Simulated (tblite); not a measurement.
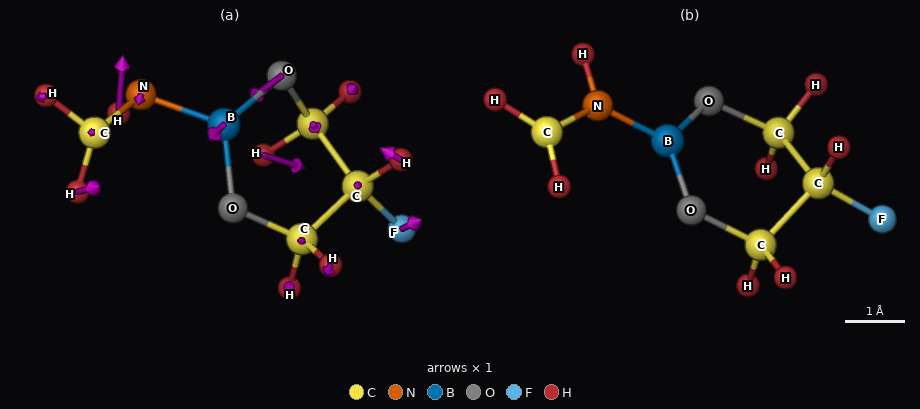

The structure of C4H8BFNO2 (multiplicity 2) before (left) and after (right) a relaxation, at one scale. The purple arrows give the displacements, at their true length.

A ball-and-stick model, seen at a tilt.

Computed with GFN2-xTB geometry optimisation, gas phase in tblite. 

Question: What changed between the two?

Answer: After 93 geometry steps the energy has fallen by 2.591 eV. The largest move after the best rigid fit is that of an H atom, 1.18 Å. By element the largest moves are H 1.18 Å, O 1.00 Å, F 0.60 Å, B 0.58 Å, C 0.28 Å, N 0.22 Å. Near-neighbour distances that change, for instance: B–N 1.517 → 1.416 Å, C–N 1.464 → 1.373 Å, B–O 1.468 → 1.382 Å, B–O 1.455 → 1.375 Å. Among the angles between lasting bonds that change: C–N–B 109.0° → 128.1°, B–O–C 104.6° → 119.2°, B–N–H 106.8° → 116.9°.

The GFN2-xTB geometry optimisation behind this (17 atoms in its input) took 0.68 s (wall time) on one thread of Intel Xeon Platinum 8488C, with a peak memory of 0.18 GiB. The host was shared, so the time is rough.
